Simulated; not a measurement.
## CH3F2GaO: one change and its effect

System: CH3F2GaO, SMILES C[O][Ga]([F])[F].
Method of the first run: RKS wB97M-V/def2-SVP.

The geometry comes from this level: PBE0-D4/def2-TZVP. Text and figures count atoms from 1; the logs count them from 0 in places.

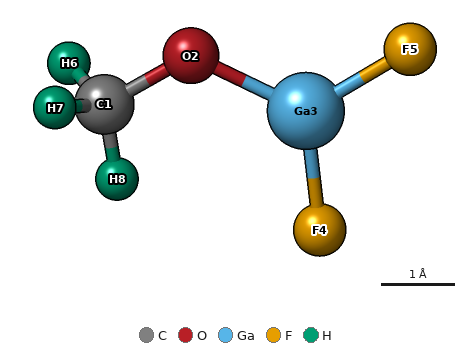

**Figure 1.** The structure (ball-and-stick view, seen at a tilt; atoms are numbered from 1 in the order of the input). Sticks mark near contacts.

## Input file, the first run
```yaml
crystal:
  periodic: [false, false, false]
  atoms:
    - {symbol: C, position_ang: [-0.364216, -0.729588, 0.977918]}
    - {symbol: O, position_ang: [0.550157, 0.268696, 0.560305]}
    - {symbol: Ga, position_ang: [0.545030, 0.927152, -1.061412]}
    - {symbol: F, position_ang: [-0.595997, 0.385730, -2.257083]}
    - {symbol: F, position_ang: [1.675737, 2.144673, -1.540131]}
    - {symbol: H, position_ang: [-0.943315, -0.351254, 1.824814]}
    - {symbol: H, position_ang: [0.194103, -1.611212, 1.304719]}
    - {symbol: H, position_ang: [-1.061498, -1.034197, 0.190880]}
basis:
  gaussian: {orbitals: def2-SVP}
hamiltonian: {xc: {name: wB97M-V}}
output: {orbitals: {seedname: orbitals}}
```

Hardware: 4 CPU threads, shared host.

## Output (the first run)
```
Functional definition: wB97M-V
  parameter omega = 0.3/bohr
  parameter cx = 0.15
  parameter cx01 = 1.007
  parameter cx10 = 0.259
  parameter css00 = 0.443
  parameter css04 = -1.437
  parameter css10 = -4.535
  parameter css20 = -3.390
  parameter css43 = 4.278
  parameter cos00 = 1.000
  parameter cos10 = 1.358
  parameter cos20 = 2.924
  parameter cos21 = -8.812
  parameter cos60 = -1.390
  parameter cos61 = 9.142
  parameter b = 6.0
  parameter c = 0.01
  gx(w, u) = 1 - cx + cx01*u + cx10*w
  gss(w, u) = css00 + css04*u^4 + css10*w + css20*w^2 + css43*w^4*u^3
  gos(w, u) = cos00 + cos10*w + (cos20 + cos21*u)*w^2 + (cos60 + cos61*u)*w^6
  exchange = spin_sum(e_x_unif_sr(omega)*gx(b97_w, b97_u_x)) + cx*exact_x_sr(omega) + exact_x_lr(omega)
  correlation = spin_sum(e_c_pw_mod_same_spin*gss(b97_w, b97_u_same))
      + integral(e_c_pw_mod_opposite_spin*gos(b97_w_opposite, b97_u_opposite)) + vv10(b, c)
1002 factors; integrals over basis functions are off by at most 1.2e-3 eV
235 factors; integrals over basis functions are off by at most 6.9e-6 eV
mean field evaluation 1: about -60922.3953 eV, gradient 5.8e1 eV
mean field evaluation 2: about -60921.0852 eV, gradient 7.0e1 eV
mean field evaluation 4: about -60928.2701 eV, gradient 1.7e0 eV
mean field evaluation 8: about -60928.3374 eV, gradient 2.1e-1 eV
mean field evaluation 16: about -60928.3375 eV, gradient 3.9e-4 eV
mean field -60928.33746746 eV, -2239.0751032187 hartree, gradient 2.1e-5 eV, S^2 0.000000; 0 other end points of the search recorded, 0 dependent functions left out
reference -60928.33751550 eV, -2239.0751049840 hartree; 33, 33 occupied and 70, 70 virtual orbitals, 1002 factors
Total energy: -60928.33751550 eV, -2239.0751049840 hartree
```

For the second run the input was changed thus:
```diff
-  gaussian: {orbitals: def2-SVP}
+  gaussian: {orbitals: "def2-QZVPP.json"}
```

How does the second run compare with the first run?

The total energy of the second run is 441.8 kcal/mol lower, which measures the change of settings and not a stability. The HOMO goes from −11.01 to −11.20 eV. The LUMO goes from 0.38 to −0.01 eV. The basis functions go from 103 to 407.

## Output (the second run)
```
Functional definition: wB97M-V
  parameter omega = 0.3/bohr
  parameter cx = 0.15
  parameter cx01 = 1.007
  parameter cx10 = 0.259
  parameter css00 = 0.443
  parameter css04 = -1.437
  parameter css10 = -4.535
  parameter css20 = -3.390
  parameter css43 = 4.278
  parameter cos00 = 1.000
  parameter cos10 = 1.358
  parameter cos20 = 2.924
  parameter cos21 = -8.812
  parameter cos60 = -1.390
  parameter cos61 = 9.142
  parameter b = 6.0
  parameter c = 0.01
  gx(w, u) = 1 - cx + cx01*u + cx10*w
  gss(w, u) = css00 + css04*u^4 + css10*w + css20*w^2 + css43*w^4*u^3
  gos(w, u) = cos00 + cos10*w + (cos20 + cos21*u)*w^2 + (cos60 + cos61*u)*w^6
  exchange = spin_sum(e_x_unif_sr(omega)*gx(b97_w, b97_u_x)) + cx*exact_x_sr(omega) + exact_x_lr(omega)
  correlation = spin_sum(e_c_pw_mod_same_spin*gss(b97_w, b97_u_same))
      + integral(e_c_pw_mod_opposite_spin*gos(b97_w_opposite, b97_u_opposite)) + vv10(b, c)
1488 factors; their error is unknown
292 factors; integrals over basis functions are off by at most 7.3e-6 eV
mean field evaluation 1: about -60940.3129 eV, gradient 6.7e1 eV
mean field evaluation 2: about -60937.7246 eV, gradient 8.7e1 eV
mean field evaluation 4: about -60947.3956 eV, gradient 2.6e0 eV
mean field evaluation 8: about -60947.4066 eV, gradient 7.1e-2 eV
mean field evaluation 16: about -60947.4937 eV, gradient 2.8e-4 eV
mean field -60947.49374342 eV, -2239.7790833755 hartree, gradient 4.8e-5 eV, S^2 0.000000; 0 other end points of the search recorded, 0 dependent functions left out
reference -60947.49380753 eV, -2239.7790857317 hartree; 33, 33 occupied and 374, 374 virtual orbitals, 1488 factors
Total energy: -60947.49380753 eV, -2239.7790857317 hartree
```

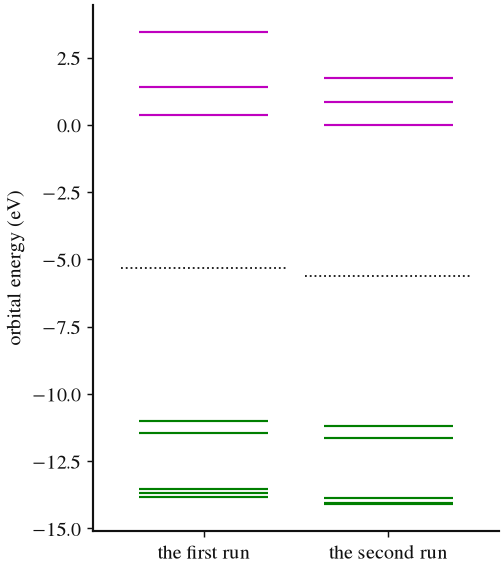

**Figure 2.** The five highest filled and three lowest empty orbital energies of the two runs; the dotted lines part filled from empty levels. The HOMO–LUMO gap is 11.39 eV in the first run and 11.18 eV in the second run.

## The two runs side by side

| quantity | the first run | the second run |
| --- | --- | --- |
| outcome | converged | converged |
| total energy (hartree) | −2239.075105 | −2239.779086 |
| HOMO (eV) | −11.01 | −11.20 |
| LUMO (eV) | 0.38 | −0.01 |
| basis functions | 103 | 407 |
| wall time (shared host) | 9.5 s | 35 s |
